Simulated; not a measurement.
Geometry relaxation, with input and output: GeH5O3F

System: GeH5O3F.
Method: RKS B3LYP-D4/def2-SVP.

The input holds or restrains some coordinates. It belongs to a series of runs on one base structure; here: pulled along the bonds that form and break, towards end B. Figures and captions count atoms from 1; the log counts them from 0 in places.

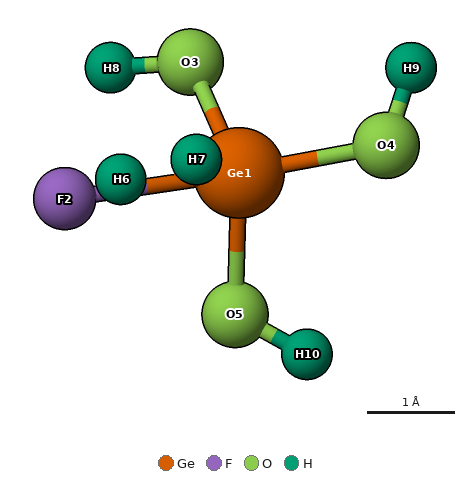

**Figure 1.** The structure as given in the input (ball-and-stick view, seen at a tilt; atoms are numbered from 1 in the order of the input). Sticks mark near contacts. Bond lengths as drawn: F–Ge 2.11 Å, Ge–O 1.71 to 1.75 Å and H–O 0.96 Å.

### Input
```yaml
crystal:
  periodic: [false, false, false]
  atoms:
    - { symbol: Ge, position_ang: [-0.0703, -0.1744, -0.0218] }
    - { symbol: F, position_ang: [1.3907, 1.3379, -0.1981] }
    - { symbol: O, position_ang: [0.9158, -0.8412, 1.2157] }
    - { symbol: O, position_ang: [-1.6503, -0.8695, 0.2383] }
    - { symbol: O, position_ang: [0.2252, -0.4486, -1.685] }
    - { symbol: H, position_ang: [0.327, 1.8478, 0.0614] }
    - { symbol: H, position_ang: [-0.6214, 1.7165, 0.2786] }
    - { symbol: H, position_ang: [1.8381, -0.5868, 1.1733] }
    - { symbol: H, position_ang: [-1.8201, -1.223, 1.1115] }
    - { symbol: H, position_ang: [-0.5349, -0.7586, -2.1738] }
basis:
  gaussian: { orbitals: def2-SVP }
hamiltonian:
  xc: b3lyp
  dispersion: d4
relax:
  f_tol: 0.15
  max_steps: 25
  restrain:
    - { distance: [0, 6], at: 1.51, k: 30.0 }
    - { distance: [5, 1], at: 0.88, k: 30.0 }
    - { distance: [0, 1], at: 3.07, k: 30.0 }
    - { distance: [5, 6], at: 1.92, k: 30.0 }
```

Run as:
```bash
dft run input.yaml --threads 2 --pin off --max-ram 3072MiB --backend cpu --events-out ev --progress --plain --runs-dir out
```

### The program's output
```
The last accepted step is kept in [file] (removed where the run ends without a failure and the disk answers)
Engine: dft, aarch64-unknown-linux-gnu
Functional definition: B3LYP
  parameter a0 = 0.2
  parameter ax = 0.72
  parameter ac = 0.81
  exchange = (1 - a0 - ax)*slater_x + ax*b88_x + a0*exact_x
  correlation = (1 - ac)*vwn_rpa_c + ac*lyp_c
1174 factors; integrals over basis functions are off by at most 3.8e-4 eV
mean field evaluation 1: about -65431.9512 eV, gradient 8.9e1 eV
mean field evaluation 2: about -65406.7937 eV, gradient 1.5e2 eV
mean field evaluation 4: about -65444.9286 eV, gradient 3.4e0 eV
mean field evaluation 8: about -65444.9602 eV, gradient 4.5e-2 eV
mean field evaluation 16: about -65444.9602 eV, gradient 3.1e-5 eV
mean field -65444.96024611 eV, -2405.0579288573 hartree, gradient 3.1e-5 eV, S^2 0.000000; 0 other end points of the search recorded, 0 dependent functions left out
the calculation of the forces begins
reference -65444.96046704 eV, -2405.0579369762 hartree; 35, 35 occupied and 78, 78 virtual orbitals, 1174 factors
relax step   1: F+E_penalty+E_count = -65445.26947708 eV  Δ(F+E_penalty+E_count) = +0.000e0 eV  max|allowed force component| = 1.940e0 eV/Å  E_restraint = 32.12603131 eV  max|allowed force component, restraints' pulls added| = 3.623e1 eV/Å  Δτ_max = 0.0000 Å  (26 SCF iters, accepted)
  distance Ge 0 - H 6 = 1.9923 Å
  distance H 5 - F 1 = 1.2078 Å
  distance Ge 0 - F 1 = 2.1101 Å
  distance H 5 - H 6 = 0.9818 Å
these checks for a lower state are left out or cut short: starts, cluster_reference, orbital_swaps, neighbouring_geometries, increment
1174 factors; integrals over basis functions are off by at most 1.3e-3 eV
mean field -65445.30238490 eV, -2405.0705022259 hartree, gradient 7.7e-5 eV, S^2 0.000000; 0 other end points of the search recorded, 0 dependent functions left out
[... from here on the field's lines of each further geometry are left out, up to the last ...]
relax step   2: F+E_penalty+E_count = -65445.60311257 eV  Δ(F+E_penalty+E_count) = -3.336e-1 eV  max|allowed force component| = 2.678e0 eV/Å  E_restraint = 15.14549026 eV  max|allowed force component, restraints' pulls added| = 2.500e1 eV/Å  Δτ_max = 0.1942 Å  (29 SCF iters, accepted)
relax step   3: F+E_penalty+E_count = -65445.92777620 eV  Δ(F+E_penalty+E_count) = -3.247e-1 eV  max|allowed force component| = 4.843e0 eV/Å  E_restraint = 4.93083853 eV  max|allowed force component, restraints' pulls added| = 1.039e1 eV/Å  Δτ_max = 0.1946 Å  (32 SCF iters, accepted)
relax step   4: F+E_penalty+E_count = -65446.19583144 eV  Δ(F+E_penalty+E_count) = -2.681e-1 eV  max|allowed force component| = 4.481e0 eV/Å  E_restraint = 0.74578973 eV  max|allowed force component, restraints' pulls added| = 6.355e0 eV/Å  Δτ_max = 0.1935 Å  (28 SCF iters, accepted)
relax step   5: F+E_penalty+E_count = -65446.58851006 eV  Δ(F+E_penalty+E_count) = -3.927e-1 eV  max|allowed force component| = 1.906e0 eV/Å  E_restraint = 0.01523344 eV  max|allowed force component, restraints' pulls added| = 1.668e0 eV/Å  Δτ_max = 0.1945 Å  (28 SCF iters, accepted)
relax step   6: F+E_penalty+E_count = -65446.66544706 eV  Δ(F+E_penalty+E_count) = -7.694e-2 eV  max|allowed force component| = 1.442e0 eV/Å  E_restraint = 0.02532679 eV  max|allowed force component, restraints' pulls added| = 1.233e0 eV/Å  Δτ_max = 0.1999 Å  (28 SCF iters, accepted)
relax step   7: F+E_penalty+E_count = -65446.76091555 eV  Δ(F+E_penalty+E_count) = -9.547e-2 eV  max|allowed force component| = 1.050e0 eV/Å  E_restraint = 0.01805671 eV  max|allowed force component, restraints' pulls added| = 2.835e-1 eV/Å  Δτ_max = 0.1998 Å  (28 SCF iters, accepted)
relax step   8: F+E_penalty+E_count = -65446.76160847 eV  Δ(F+E_penalty+E_count) = -6.929e-4 eV  max|allowed force component| = 9.898e-1 eV/Å  E_restraint = 0.09181036 eV  max|allowed force component, restraints' pulls added| = 3.299e0 eV/Å  Δτ_max = 0.1961 Å  (28 SCF iters, rejected (line search))
relax step   9: F+E_penalty+E_count = -65446.79738330 eV  Δ(F+E_penalty+E_count) = -3.647e-2 eV  max|allowed force component| = 9.589e-1 eV/Å  E_restraint = 0.01951065 eV  max|allowed force component, restraints' pulls added| = 1.768e-1 eV/Å  Δτ_max = 0.0979 Å  (29 SCF iters, accepted)
relax step  10: F+E_penalty+E_count = -65446.81766765 eV  Δ(F+E_penalty+E_count) = -2.028e-2 eV  max|allowed force component| = 8.990e-1 eV/Å  E_restraint = 0.02048048 eV  max|allowed force component, restraints' pulls added| = 1.633e-1 eV/Å  Δτ_max = 0.1000 Å  (28 SCF iters, accepted)
relax step  11: F+E_penalty+E_count = -65446.83328338 eV  Δ(F+E_penalty+E_count) = -1.562e-2 eV  max|allowed force component| = 9.024e-1 eV/Å  E_restraint = 0.02019445 eV  max|allowed force component, restraints' pulls added| = 1.781e-1 eV/Å  Δτ_max = 0.1500 Å  (29 SCF iters, accepted)
relax step  12: F+E_penalty+E_count = -65446.83822380 eV  Δ(F+E_penalty+E_count) = -4.940e-3 eV  max|allowed force component| = 7.286e-1 eV/Å  E_restraint = 0.02353825 eV  max|allowed force component, restraints' pulls added| = 2.852e-1 eV/Å  Δτ_max = 0.0484 Å  (26 SCF iters, accepted)
relax step  13: F+E_penalty+E_count = -65446.83347996 eV  Δ(F+E_penalty+E_count) = +4.744e-3 eV  max|allowed force component| = 9.167e-1 eV/Å  E_restraint = 0.01992858 eV  max|allowed force component, restraints' pulls added| = 2.447e-1 eV/Å  Δτ_max = 0.1887 Å  (28 SCF iters, rejected (line search))
the calculation of the forces begins
reference -65446.56896868 eV, -2405.1170483211 hartree; 35, 35 occupied and 78, 78 virtual orbitals, 1174 factors
relax step  14: F+E_penalty+E_count = -65446.83934255 eV  Δ(F+E_penalty+E_count) = -1.119e-3 eV  max|allowed force component| = 8.670e-1 eV/Å  E_restraint = 0.02075685 eV  max|allowed force component, restraints' pulls added| = 1.322e-1 eV/Å  Δτ_max = 0.0943 Å  (28 SCF iters, accepted)
```

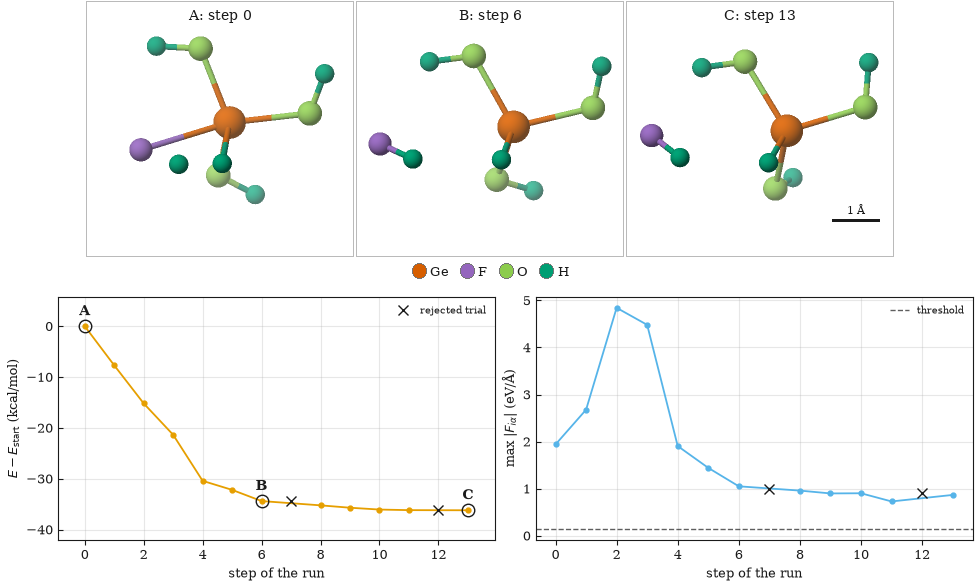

**Figure 2.** Frames of the restrained relaxation (ball-and-stick view, seen at a tilt) above the curves, on which the letters mark them (the first geometry is step 0 here and step 1 in the log).

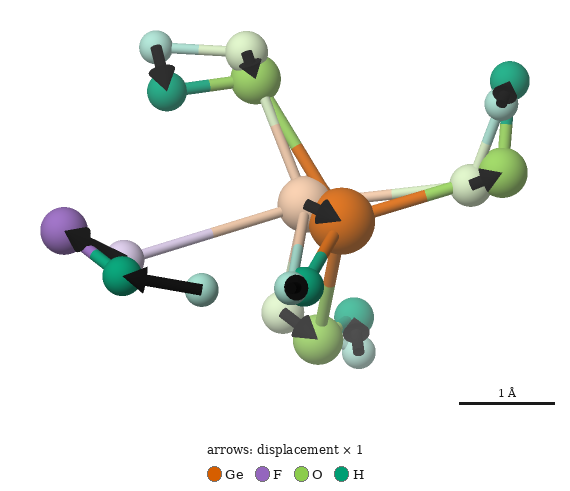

**Figure 3.** Start (faint) and end (solid) with the displacements as black arrows, at true length (ball-and-stick view, seen at a tilt). The two geometries are laid on each other by the best rigid fit. After 13 geometry steps the energy has fallen by 36.2 kcal/mol. The largest force component goes from 1.9 to 0.87 eV/Å. The line search rejected the trial steps at points 7, 12 (counted from 0) and went back. The largest move after the best rigid fit is that of H6, 0.85 Å. Largest moves by element: H 0.85 Å, F 0.82 Å, O 0.49 Å, Ge 0.44 Å. Among the contacts that change: Ge1–F2 2.110 → 3.073 Å, Ge1–H7 1.992 → 1.522 Å, F2–H6 1.208 → 0.915 Å, Ge1–O5 1.711 → 1.768 Å. New bonds form: F2–H6 (1.21 → 0.92 Å), Ge1–H7 (1.99 → 1.52 Å). Among the angles that change: O4–Ge1–H7 96.0° → 113.6°, O3–Ge1–O5 122.6° → 114.2°, O5–Ge1–H7 110.3° → 103.6°. (Atoms are counted from 1 in the order of the input.)

```
  distance Ge 0 - H 6 = 1.5221 Å
  distance H 5 - F 1 = 0.9150 Å
  distance Ge 0 - F 1 = 3.0725 Å
  distance H 5 - H 6 = 1.9218 Å
1174 factors; integrals over basis functions are off by at most 1.0e-3 eV
mean field -65446.56875007 eV, -2405.1170402873 hartree, gradient 2.3e-5 eV, S^2 0.000000; 1 other end points of the search recorded, 0 dependent functions left out
the calculation of the forces begins
reference -65446.56896868 eV, -2405.1170483211 hartree; 35, 35 occupied and 78, 78 virtual orbitals, 1174 factors
Total energy: -65446.83956116 eV, -2405.1269924117 hartree
Atom 0 at    -0.500760    -0.111636    -0.066769 Å, force     0.033802    -0.384085    -0.068626 eV/Å
Atom 1 at     1.947303     1.722044     0.224760 Å, force     0.866961    -0.408584     0.085614 eV/Å
Atom 2 at     0.791148    -0.784659     0.940883 Å, force     0.006057     0.024449     0.000806 eV/Å
Atom 3 at    -1.939830    -1.014351     0.422427 Å, force    -0.043311    -0.016425     0.022504 eV/Å
Atom 4 at    -0.254974    -0.329687    -1.803662 Å, force     0.018219     0.023702    -0.012364 eV/Å
Atom 5 at     1.130154     2.126563     0.147678 Å, force    -0.783065     0.426541    -0.081861 eV/Å
Atom 6 at    -0.646206     1.395499     0.088505 Å, force    -0.114570     0.326063     0.051154 eV/Å
Atom 7 at     1.567878    -0.204483     0.913697 Å, force     0.007974    -0.001929    -0.001238 eV/Å
Atom 8 at    -1.770933    -1.545660     1.213541 Å, force     0.008396     0.016356    -0.005111 eV/Å
Atom 9 at    -0.323980    -1.253530    -2.080960 Å, force    -0.000463    -0.006088     0.009120 eV/Å
Dipole moment:    -0.004829     0.113066     0.163965 e Å
```

### Trajectory as extended XYZ (Å, eV, eV/Å), 10 of the 14 frames kept, from step=1 to step=14
```
10
Properties=species:S:1:pos:R:3:forces:R:3 step=1 energy=-65445.26948
Ge   -0.0703   -0.1744   -0.0218    0.0507   1.9397   0.2109
F     1.3907    1.3379   -0.1981   -0.1219   0.1214   0.1272
O     0.9158   -0.8412    1.2157   -0.0079  -0.8817   0.9158
O    -1.6503   -0.8695    0.2383   -0.5579   0.0401  -0.3677
O     0.2252   -0.4486   -1.6850    0.6513   0.0233  -1.0486
H     0.3270    1.8478    0.0614    0.3750  -0.5365  -0.0552
H    -0.6214    1.7165    0.2786   -0.2930  -0.6216   0.0065
H     1.8381   -0.5868    1.1733    0.4342   0.3463  -0.0845
H    -1.8201   -1.2230    1.1115   -0.0030  -0.0971   0.5124
H    -0.5349   -0.7586   -2.1738   -0.5275  -0.3337  -0.2168
10
Properties=species:S:1:pos:R:3:forces:R:3 step=2 energy=-65445.60311
Ge   -0.1737   -0.1778    0.0017    1.4316   2.6777  -0.0167
F     1.5041    1.4873   -0.2082   -2.1575   1.1481   0.6192
O     0.9044   -0.8430    1.2161   -0.0892  -0.1853   0.1324
O    -1.6853   -0.8827    0.2396   -2.2455  -1.2287   0.0064
O     0.2175   -0.4448   -1.6765    0.5524   0.1301  -0.2243
H     0.5119    1.8555    0.0192    2.4222  -0.9224  -0.5217
H    -0.7538    1.5758    0.2980    0.8153  -1.3162  -0.2587
H     1.8348   -0.5822    1.1693   -0.1153   0.2168  -0.1825
H    -1.8238   -1.2262    1.1189   -0.2369  -0.2972   0.5891
H    -0.5363   -0.7618   -2.1780   -0.3771  -0.2228  -0.1433
10
Properties=species:S:1:pos:R:3:forces:R:3 step=4 energy=-65446.19583
Ge   -0.3678   -0.1827    0.0358    4.4811   1.7178  -0.8358
F     1.6954    1.7916   -0.2191    2.3534  -0.4909  -0.3662
O     0.8706   -0.8310    1.1959   -0.8669   0.2575  -0.3775
O    -1.8087   -0.9774    0.2539   -2.8875  -2.0555   0.0764
O     0.2113   -0.4409   -1.6514   -0.5051   0.1169   0.7093
H     0.8360    1.9608   -0.0439   -2.2815   0.6739   0.4453
H    -0.8421    1.2791    0.2958    0.6393   0.2030  -0.0416
H     1.8084   -0.5740    1.1506   -0.5416   0.2024  -0.3824
H    -1.8664   -1.2612    1.1596   -0.4987  -0.5778   0.8331
H    -0.5367   -0.7642   -2.1771    0.1074  -0.0472  -0.0606
10
Properties=species:S:1:pos:R:3:forces:R:3 step=5 energy=-65446.58851
Ge   -0.3944   -0.2134    0.0264    1.7310   0.4842  -0.2872
F     1.8048    1.9010   -0.1733    1.9022  -0.5881  -0.1393
O     0.8110   -0.8249    1.1886   -0.3391  -0.0110  -0.0738
O    -1.8599   -1.0998    0.2752   -0.7416  -0.6790   0.1822
O     0.1810   -0.4572   -1.6448   -0.4126   0.0080   0.3456
H     0.9407    2.1222   -0.0727   -1.9057   0.5670   0.2009
H    -0.7431    1.2581    0.2770    0.1446   0.3516  -0.0046
H     1.7363   -0.5496    1.0995   -0.2783   0.1558  -0.2408
H    -1.9241   -1.3444    1.2068   -0.2150  -0.2292   0.1019
H    -0.5525   -0.7919   -2.1826    0.1146  -0.0594  -0.0849
10
Properties=species:S:1:pos:R:3:forces:R:3 step=7 energy=-65446.76092
Ge   -0.3989   -0.1720   -0.0332   -0.2152  -0.4957  -0.3089
F     1.9334    1.8227    0.0731    1.0361  -0.4880   0.0019
O     0.8195   -0.7604    1.0972    0.2835   0.1447  -0.0065
O    -1.8478   -1.1350    0.2969   -0.0154   0.1075  -0.1074
O     0.0065   -0.4631   -1.7338   -0.1508  -0.0289  -0.0063
H     1.0674    2.1039    0.1161   -1.0503   0.4378   0.0375
H    -0.6835    1.3170    0.1289    0.0230   0.4106   0.0912
H     1.6441   -0.2515    1.0185   -0.1046  -0.0410   0.0238
H    -1.8825   -1.4427    1.2102    0.0037  -0.0988   0.1138
H    -0.6584   -1.0188   -2.1738    0.1901   0.0518   0.1609
10
Properties=species:S:1:pos:R:3:forces:R:3 step=8 energy=-65446.76161 accepted=F
Ge   -0.4333   -0.1749   -0.0597    0.0322  -0.3268   0.0764
F     1.9589    1.7552    0.2554   -0.9261   0.4623  -0.2561
O     0.8358   -0.7206    1.0408   -0.4467  -0.4479   0.0198
O    -1.8769   -1.1382    0.3133    0.0840  -0.2112   0.8208
O    -0.0572   -0.4534   -1.7657    0.7085   0.9059   0.5764
H     1.1129    2.1492    0.0692    0.9898  -0.4541   0.2437
H    -0.6414    1.3299    0.1032   -0.1400   0.3351   0.0196
H     1.6159   -0.1681    0.9582    0.3928   0.3658  -0.0179
H    -1.8707   -1.4942    1.2341    0.0623   0.3397  -0.9069
H    -0.6443   -1.0848   -2.1487   -0.7568  -0.9686  -0.5757
10
Properties=species:S:1:pos:R:3:forces:R:3 step=10 energy=-65446.81767
Ge   -0.4435   -0.1469   -0.0603    0.0039  -0.3692  -0.0898
F     1.9563    1.7542    0.1743    0.8990  -0.4117   0.0340
O     0.8305   -0.7433    1.0116    0.0320   0.0065   0.0202
O    -1.8973   -1.0804    0.3298    0.0463  -0.0181   0.0781
O    -0.1095   -0.4007   -1.7796   -0.1633  -0.1046  -0.0162
H     1.1176    2.1186    0.1630   -0.8472   0.4221  -0.0213
H    -0.6444    1.3522    0.1170   -0.0877   0.3884   0.0339
H     1.6015   -0.1542    0.9673   -0.0432  -0.0372  -0.0040
H    -1.8380   -1.5155    1.1936    0.0276   0.0298  -0.0890
H    -0.5734   -1.1840   -2.1167    0.1324   0.0940   0.0542
10
Properties=species:S:1:pos:R:3:forces:R:3 step=11 energy=-65446.83328
Ge   -0.4851   -0.1080   -0.0646    0.0200  -0.3747  -0.0019
F     1.9641    1.7250    0.1908    0.9024  -0.4189   0.0344
O     0.7935   -0.7428    0.9844   -0.0461  -0.0304  -0.0062
O    -1.9351   -1.0206    0.3857    0.0902  -0.0638   0.1218
O    -0.1915   -0.3573   -1.7900   -0.0844  -0.1698  -0.0640
H     1.1367    2.1140    0.1694   -0.8307   0.4477  -0.0286
H    -0.6455    1.3968    0.1012   -0.1193   0.3430   0.0124
H     1.5753   -0.1717    0.9316    0.0225   0.0044   0.0022
H    -1.7629   -1.5831    1.1577   -0.0392   0.0843  -0.0950
H    -0.4497   -1.2521   -2.0661    0.0846   0.1781   0.0250
10
Properties=species:S:1:pos:R:3:forces:R:3 step=13 energy=-65446.83348 accepted=F
Ge   -0.5307   -0.1103   -0.0371    0.2783  -0.2237  -0.1287
F     1.9513    1.6894    0.1240    0.9167  -0.4328   0.0735
O     0.7666   -0.7734    0.9701   -0.0250  -0.0786   0.0701
O    -1.9613   -1.0381    0.4254   -0.0127   0.0193  -0.0257
O    -0.2264   -0.2705   -1.7724   -0.0763  -0.1849  -0.0335
H     1.1274    2.0838    0.0898   -0.8415   0.4542  -0.0559
H    -0.6674    1.3965    0.1346   -0.1851   0.3232   0.0842
H     1.5608   -0.2186    0.9250   -0.0453   0.0301  -0.0507
H    -1.7835   -1.5669    1.2155   -0.0082  -0.0282   0.0330
H    -0.2369   -1.1917   -2.0750   -0.0009   0.1213   0.0336
10
Properties=species:S:1:pos:R:3:forces:R:3 step=14 energy=-65446.83934
Ge   -0.5008   -0.1116   -0.0668    0.0338  -0.3841  -0.0686
F     1.9473    1.7220    0.2248    0.8670  -0.4086   0.0856
O     0.7911   -0.7847    0.9409    0.0061   0.0244   0.0008
O    -1.9398   -1.0144    0.4224   -0.0433  -0.0164   0.0225
O    -0.2550   -0.3297   -1.8037    0.0182   0.0237  -0.0124
H     1.1302    2.1266    0.1477   -0.7831   0.4265  -0.0819
H    -0.6462    1.3955    0.0885   -0.1146   0.3261   0.0512
H     1.5679   -0.2045    0.9137    0.0080  -0.0019  -0.0012
H    -1.7709   -1.5457    1.2135    0.0084   0.0164  -0.0051
H    -0.3240   -1.2535   -2.0810   -0.0005  -0.0061   0.0091
```

### Results in brief

```json
{"quantity": "outcome", "value": "converged under the restraints of the input"}
{"quantity": "total energy", "value": "−65446.8396 eV"}
{"quantity": "mean-field energy", "value": "−65446.5690 eV"}
{"quantity": "largest force (length of the vector) at the end, held atoms and coordinates included", "value": "0.962 eV/Å"}
{"quantity": "hardware", "value": "2 threads of Arm Neoverse V1, 24 GiB of memory available, shared host"}
{"quantity": "wall time", "value": "46 s (CPU time 88 s)"}
{"quantity": "peak memory", "value": "0.28 GiB"}
```
